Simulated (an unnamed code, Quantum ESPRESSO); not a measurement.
# 2H-MoSSe, 1 layer: the energy at a withheld member of a series

**Set-up.** Quantum ESPRESSO 7.5, PBE, GBRV ultrasoft. Cell and atoms are first relaxed; each strained cell is then held and the atoms relax in it. A periodic run with 15 Å of vacuum in the starting cell and a dipole correction gives the vacuum levels, and bands follow along a path. The series steps biaxial strain. Energies count from the lowest.

```
biaxial strain  energy (eV)
          -4 %       0.1482
          -3 %       0.0817
          -1 %       0.0087
           0 %       0.0000
           1 %       0.0079
           2 %       0.0320
           3 %       0.0713
           4 %       0.1246
```

One more run was made and is withheld. What is the energy at −2 %?

By hand: The rows at -3 % and -1 % give a slope of (0.0087 − (0.0817))/(−1 − (−3)) = −0.0365, so a straight line gives 0.0452 eV. A parabola through these and the row at -4 % gives 0.0352 eV.

**Check.** 0.0355 eV. The line misses by +0.0097 and the parabola by −0.0003 eV. The parabola does better.

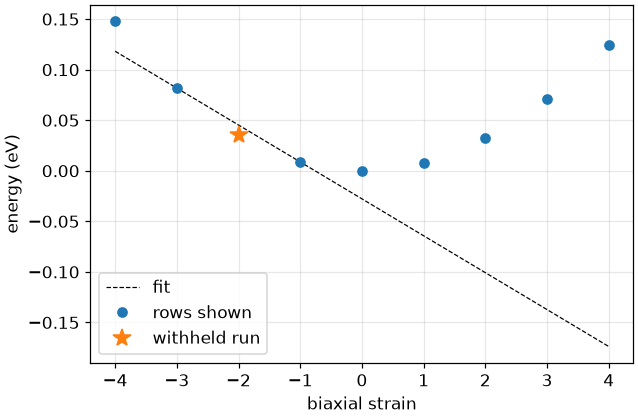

The rows shown, the fit and the withheld run.

**Limits.** Semilocal gaps are too small; the 1×1 cell can't ripple over many cells under compression as a free sheet would. No spin-orbit coupling.

Wall times in the study that this comes from, which may hold more runs than are used here (PBE, MoSeS, 3 atoms), all on 4 MPI ranks of Arm Neoverse V2, shared host:

| program | run | k-mesh | cutoff | runs | wall time |
| --- | --- | --- | --- | --- | --- |
| Quantum ESPRESSO's pw.x | relaxation of atoms | 12×12×1 | 50 Ry | 9 | 17 to 71 s each |
| Quantum ESPRESSO's pw.x | SCF | 12×12×1 | 40 Ry | 9 | 27 to 34 s each |
| Quantum ESPRESSO's pp.x | post-processing | – | – | 9 | 0.98 to 1.1 s each |
| Quantum ESPRESSO's pw.x | bands at fixed density | – | 40 Ry | 9 | 16 to 17 s each |

Each time is that of one step. Some steps read the files of earlier runs, which need not all be listed here.

[Logs are printed without paths, hosts, clocks, repeated set-up lines and the standing remarks that a program may print on its own settings, such as how far it seeks lower states.]
